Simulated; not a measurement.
# Calculations on CH6FGa

## 1. Relaxation

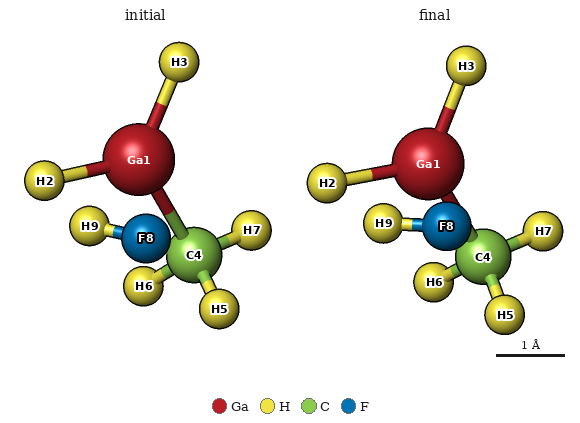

The structure of CH6FGa before (left) and after (right) a relaxation, at one scale.

A ball-and-stick model, seen from a free direction.

The run was meant to prepare an end point of a later path (reaction) calculation, from a guessed geometry; whether the relaxed structure still is that end point isn't judged here.

Level of theory: RKS PBE0-D4/def2-SVP.

Input
```yaml
crystal:
  periodic: [false, false, false]
  atoms:
    - { symbol: Ga, position_ang: [0.012197, 0.188964, -0.10482] }
    - { symbol: H, position_ang: [-0.001339, 0.262542, 1.471881] }
    - { symbol: H, position_ang: [1.411853, 0.246936, -0.810651] }
    - { symbol: C, position_ang: [-1.712799, 0.10062, -1.031048] }
    - { symbol: H, position_ang: [-2.146255, -0.900803, -0.867731] }
    - { symbol: H, position_ang: [-2.419315, 0.832469, -0.608837] }
    - { symbol: H, position_ang: [-1.625474, 0.266738, -2.11409] }
    - { symbol: F, position_ang: [0.071818, -2.343094, 1.29013] }
    - { symbol: H, position_ang: [0.076014, -1.566271, 1.796766] }
basis:
  gaussian: { orbitals: def2-SVP }
hamiltonian:
  xc: pbe0
  dispersion: d4
relax:
  f_tol: 0.03
  max_steps: 50
output:
  orbitals: {}
```

Launched with:
```bash
dft run input.yaml --threads 2 --pin off --max-ram 3072MiB --backend cpu --events-out ev --progress --plain --runs-dir out
```

Q: Summarise the run.

A: Over 7 accepted moves (8 points after the start) the energy falls by 11.6 kJ/mol. The largest force component goes from 0.26 to 0.027 eV/Å. The line search rejected the trial step at point 7 of the run, counted from 0. The atom that moves furthest after the best rigid fit is F8 (0.46 Å). By element the largest moves are F 0.46 Å, H 0.17 Å, Ga 0.15 Å, C 0.08 Å. Some distances before and after: Ga1–F8 2.891 → 2.327 Å, Ga1–H9 2.589 → 2.290 Å, Ga1–H2 1.578 → 1.612 Å, F8–H9 0.927 → 0.941 Å.

## 2. Relaxation

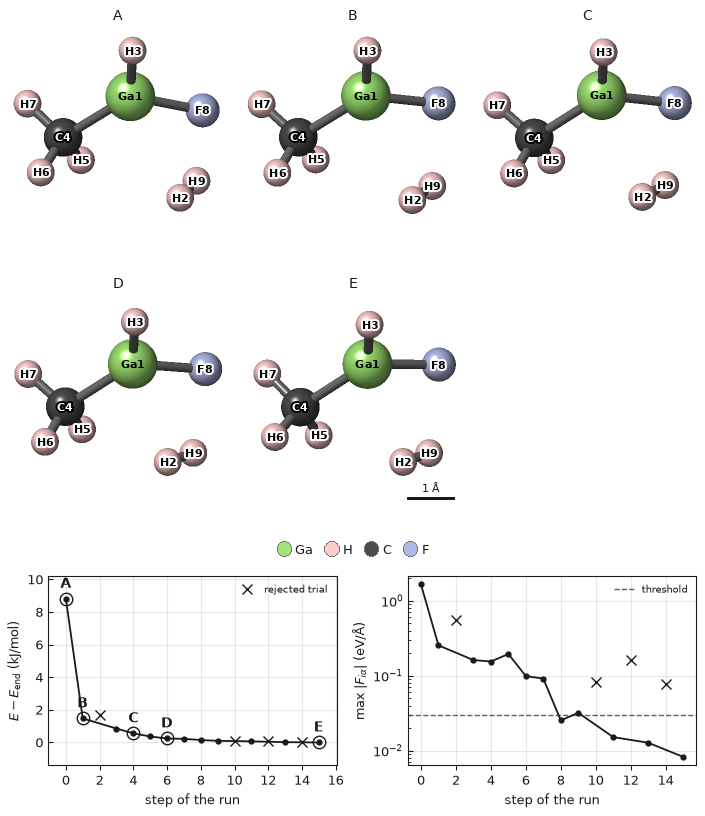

Frames of a relaxation of CH$_{6}$FGa, marked on the history of the run. A ball-and-stick model, seen at a tilt.

The run was meant to prepare an end point of a later path (reaction) calculation, from a guessed geometry; whether the relaxed structure still is that end point isn't judged here.

All numbers below come from an electronic-structure code, RKS PBE0-D4/def2-SVP. Set-up: no spin polarisation; force threshold 0.03 eV/Å; at most 50 steps.

Describe the path.

Answer. F8 moves most after the best rigid fit: 0.35 Å. By element the largest moves are F 0.35 Å, H 0.28 Å, C 0.07 Å, Ga 0.05 Å. Near-neighbour distances that change, for instance: H2–H9 0.721 → 0.764 Å, Ga1–F8 1.736 → 1.771 Å. After 11 accepted moves (15 points after the start) the energy has fallen by 8.81 kJ/mol. Largest force component: 1.7 eV/Å at the start, 0.0082 eV/Å at the end. The line search rejected the trial steps at points 2, 10, 12, 14 of the run, counted from 0. The forces were under the threshold at step 8 (counted from 0), but the run went on from there. From step 0 to 1: F8 moves most (0.19 Å), energy −7.33 kJ/mol. From step 1 to 4: H2 moves most (0.14 Å), energy −0.92 kJ/mol. From step 4 to 6: H2 moves most (0.13 Å), energy −0.32 kJ/mol. From step 6 to 15: H5 moves most (0.17 Å), energy −0.25 kJ/mol.

```tsv
step	E − E(0), kJ/mol	largest force component, eV/Å	note
0	0.00	1.6544	
1	-7.33	0.2545	
2	-7.12	0.5566	rejected
3	-7.96	0.1619	
4	-8.25	0.1548	
5	-8.44	0.1951	
6	-8.56	0.0989	
7	-8.59	0.0916	
8	-8.66	0.0253	
9	-8.70	0.0319	
10	-8.70	0.0822	rejected
11	-8.74	0.0151	
12	-8.72	0.1637	rejected
13	-8.79	0.0127	
14	-8.78	0.0769	rejected
15	-8.81	0.0082
```

## 3. Path

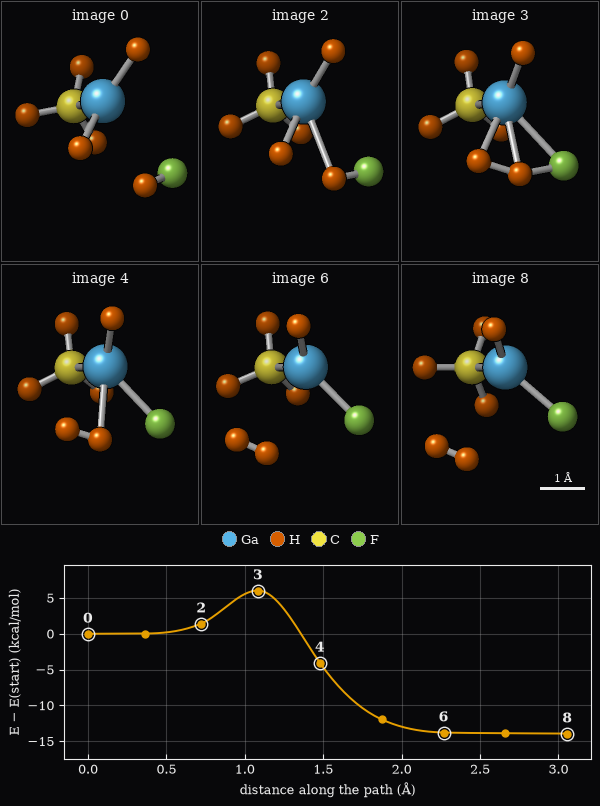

A nudged-elastic-band calculation for CH$_{6}$FGa. Images are numbered from 0 (start) to 8 (end). A ball-and-stick model, seen from a free direction.

Method: RKS PBE0-D4/def2-SVP. Settings: 7 movable images; climbing image; force threshold 0.03 eV/Å; iteration limit 60; starting path through a guess of the saddle point.

Q: What happens along the path, and what is the barrier?

A: Forward barrier 6.0 kcal/mol, backward barrier 20.0 kcal/mol, with image 3 at the top; the reaction energy is −13.9 kcal/mol. Breaking: F–H (0.94 → 2.51 Å), Ga–H (1.61 → 2.57 Å). Forming: F–Ga (2.33 → 1.77 Å), H–H (1.78 → 0.76 Å). The band converged in 15 iterations. The largest component of the band force went from 3.1 to 0.019 eV/Å. The climbing image converged on the top of the path. Its vibrational analysis gives 2 imaginary modes over 30i cm⁻¹, so it isn't confirmed as a transition state.

Wall time of the runs: PBE0-D4/def2-SVP relaxation (2 runs, 9 atoms), 15 to 26 s each; PBE0-D4/def2-SVP vibrational analysis, 56 s; PBE0-D4/def2-SVP path search (9 atoms), 2.7 min. They ran on 2 threads of Arm Neoverse V2. This isn't a like-for-like benchmark. The hosts were shared, and the program was a development build.
